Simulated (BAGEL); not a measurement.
**SeF4 (SMILES F[Se](F)(F)F) at HF/cc-pVDZ (density fitting with qzvpp-jkfit)**

Aim: the energy change on altering one bond length of SeF4 at HF/cc-pVDZ (density fitting with qzvpp-jkfit), from 2 runs. 

The results are computed with BAGEL 1.2.2.

7 further runs of the same task are left out: 5 that didn't finish, 2 set aside as unsound or not needed.

### 1 The structure to begin with

SeF4: 5 atoms, total charge 0, spin state singlet. As SMILES, `F[Se](F)(F)F`. Geometry: a GFN2-xTB relaxation, a rough one for these elements and not checked as a minimum.

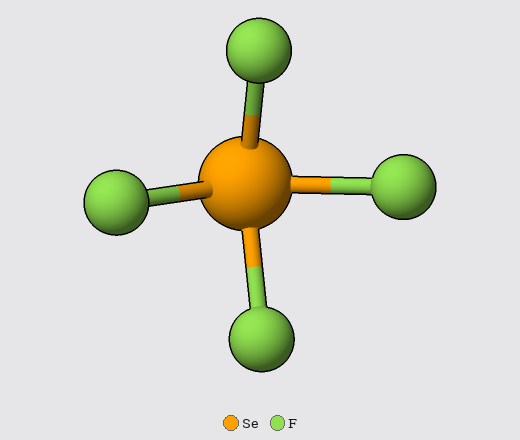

Viewed from a chosen angle; selenium orange, fluorine green.

### 2 The energy at HF/cc-pVDZ (density fitting with qzvpp-jkfit)

Input file hf.json:

```json
{ "bagel" : [

{
  "title" : "molecule",
  "basis" : "cc-pvdz.json",
  "df_basis" : "qzvpp-jkfit",
  "angstrom" : true,
  "geometry" : [
    { "atom" : "Se", "xyz" : [      -0.338090,      -0.444320,      -0.007260 ] },
    { "atom" : "F", "xyz" : [       0.058000,       0.094520,       1.642950 ] },
    { "atom" : "F", "xyz" : [       0.101910,       0.117260,      -1.639980 ] },
    { "atom" : "F", "xyz" : [       1.388860,      -0.872560,       0.012520 ] },
    { "atom" : "F", "xyz" : [      -1.210680,       1.105100,      -0.008230 ] }
  ]
},

{ "title" : "hf" },

{ "title" : "print", "file" : "orbitals.molden", "orbitals" : true }

]}
```

The basis set cc-pVDZ is read from a file made from the Basis Set Exchange's data (not shown).

On the command line:

```bash
$ BAGEL_NUM_THREADS=1 BAGEL hf.json > hf.out
```

The log of the run:

```text
* using 1 threads per process

  ===============================================================
  ===============================================================

  *** Geometry ***

  { "atom" : "Se", "xyz" : [     -0.638898,     -0.839643,     -0.013719 ] },
  { "atom" : "F", "xyz" : [      0.109604,      0.178617,      3.104726 ] },
  { "atom" : "F", "xyz" : [      0.192582,      0.221589,     -3.099113 ] },
  { "atom" : "F", "xyz" : [      2.624565,     -1.648899,      0.023659 ] },
  { "atom" : "F", "xyz" : [     -2.287854,      2.088336,     -0.015552 ] },

  Number of auxiliary basis functions:      574

  Since a DF basis is specified, we compute 2- and 3-index integrals:
    o Being stored without compression. Storage requirement is 0.032 GB

  Number of basis functions:       83
  Number of electrons      :       70

    * METHOD: MOLECULE                             0.30

  *** RHF ***

  === Nuclear Repulsion ===
   464.1032963593

      * DIIS with orbital gradients will be used.

  === RHF iteration (cc-pvdz.json) ===
      0      -2796.92976301          0.02445845           0.14
      1      -2797.17647360          0.01897430           0.13
      2      -2797.45135262          0.00102463           0.13
      3      -2797.45420350          0.00037650           0.13
      4      -2797.45470165          0.00009562           0.13
      5      -2797.45473479          0.00001671           0.13
      6      -2797.45473530          0.00000593           0.13
      7      -2797.45473534          0.00000270           0.13
      8      -2797.45473535          0.00000080           0.13
      9      -2797.45473535          0.00000027           0.13
     10      -2797.45473535          0.00000009           0.13
     11      -2797.45473535          0.00000003           0.13
     12      -2797.45473535          0.00000001           0.13
     13      -2797.45473535          0.00000001           0.13
    * SCF iteration converged.

    * Permanent dipole moment:
           (    0.797746,     1.046004,     0.015134) a.u.

    * METHOD: HF                                   2.08

    * METHOD: PRINT                                0.01

  ===============================================================
```

Wall time 2.6 s (1 thread of Arm Neoverse V2, shared host); peak memory 0.14 GiB.

### 3 The distorted shape

Input file hf.json:

```json
{ "bagel" : [

{
  "title" : "molecule",
  "basis" : "cc-pvdz.json",
  "df_basis" : "qzvpp-jkfit",
  "angstrom" : true,
  "geometry" : [
    { "atom" : "Se", "xyz" : [   -0.654956,   -0.875384,   -1.327404 ] },
    { "atom" : "F", "xyz" : [    0.058000,    0.094520,    1.642950 ] },
    { "atom" : "F", "xyz" : [   -0.214956,   -0.313804,   -2.960124 ] },
    { "atom" : "F", "xyz" : [    1.071994,   -1.303624,   -1.307624 ] },
    { "atom" : "F", "xyz" : [   -1.527546,    0.674036,   -1.328374 ] }
  ]
},
{
  "title" : "hf"
},
{
  "title" : "print",
  "file" : "orbitals.molden",
  "orbitals" : true
}

]}
```

The basis set cc-pVDZ is read from a file made from the Basis Set Exchange's data (not shown).

On the command line:

```bash
$ BAGEL_NUM_THREADS=1 BAGEL hf.json > hf.out
```

The log of the run:

```text
* using 1 threads per process

  ===============================================================
  ===============================================================

  *** Geometry ***

  { "atom" : "Se", "xyz" : [     -1.237687,     -1.654236,     -2.508430 ] },
  { "atom" : "F", "xyz" : [      0.109604,      0.178617,      3.104726 ] },
  { "atom" : "F", "xyz" : [     -0.406208,     -0.593004,     -5.593824 ] },
  { "atom" : "F", "xyz" : [      2.025775,     -2.463492,     -2.471051 ] },
  { "atom" : "F", "xyz" : [     -2.886644,      1.273743,     -2.510263 ] },

  Number of auxiliary basis functions:      574

  Since a DF basis is specified, we compute 2- and 3-index integrals:
    o Being stored without compression. Storage requirement is 0.032 GB

  Number of basis functions:       83
  Number of electrons      :       70

    * METHOD: MOLECULE                             0.30

  *** RHF ***

  === Nuclear Repulsion ===
   407.9444657455

      * DIIS with orbital gradients will be used.

  === RHF iteration (cc-pvdz.json) ===
      0      -2796.54830079          0.02546608           0.14
      1      -2785.17792856          0.05705194           0.13
      2      -2796.86071168          0.01573817           0.13
      3      -2797.17723049          0.00436520           0.13
      4      -2797.21397355          0.00248425           0.13
      5      -2797.23128262          0.00130483           0.13
      6      -2797.23878461          0.00066661           0.13
      7      -2797.24080212          0.00021053           0.13
      8      -2797.24085444          0.00007925           0.13
      9      -2797.24087525          0.00003044           0.13
     10      -2797.24087726          0.00001290           0.13
     11      -2797.24087772          0.00000780           0.13
     12      -2797.24087785          0.00000521           0.13
     13      -2797.24087794          0.00000253           0.13
     14      -2797.24087796          0.00000189           0.13
     15      -2797.24087798          0.00000148           0.13
     16      -2797.24087800          0.00000111           0.13
     17      -2797.24087801          0.00000062           0.13
     18      -2797.24087802          0.00000040           0.13
     19      -2797.24087802          0.00000027           0.13
     20      -2797.24087802          0.00000014           0.13
     21      -2797.24087802          0.00000007           0.13
     22      -2797.24087802          0.00000005           0.13
     23      -2797.24087802          0.00000003           0.13
     24      -2797.24087802          0.00000003           0.13
     25      -2797.24087802          0.00000002           0.13
     26      -2797.24087802          0.00000002           0.13
     27      -2797.24087802          0.00000001           0.13
     28      -2797.24087802          0.00000001           0.13
    * SCF iteration converged.

    * Permanent dipole moment:
           (    1.194043,     1.590190,     2.124545) a.u.

    * METHOD: HF                                   4.02

    * METHOD: PRINT                                0.01

  ===============================================================
```

Wall time 4.5 s (1 thread of Arm Neoverse V2, shared host); peak memory 0.14 GiB.

### 4 What came out

Level: HF/cc-pVDZ (density fitting with qzvpp-jkfit).

```
                                                          quantity           value
                                         first shape: total energy  -2797.45474 Eh
                                        first shape: dipole moment          3.34 D
                                          first shape: HOMO energy       -15.04 eV
                                          first shape: LUMO energy         1.59 eV
                                        first shape: HOMO–LUMO gap        16.63 eV
                                     distorted shape: total energy  -2797.24088 Eh
                                    distorted shape: dipole moment          7.40 D
                                      distorted shape: HOMO energy       -10.47 eV
                                      distorted shape: LUMO energy        -3.96 eV
                                    distorted shape: HOMO–LUMO gap         6.51 eV
energy change with the Se1–F2 bond stretched from 1.781 to 3.205 Å        5.819 eV
```

In words: One bond (distorted shape) is far stretched, which a spin-restricted single reference describes badly; a broken-symmetry solution may lie lower. With the Se1–F2 bond stretched from 1.781 to 3.205 Å the energy rises by 5.82 eV (561 kJ/mol). The first shape isn't relaxed at this level, so the change isn't measured from a minimum. A restricted reference can't describe the breaking bond well at this length.
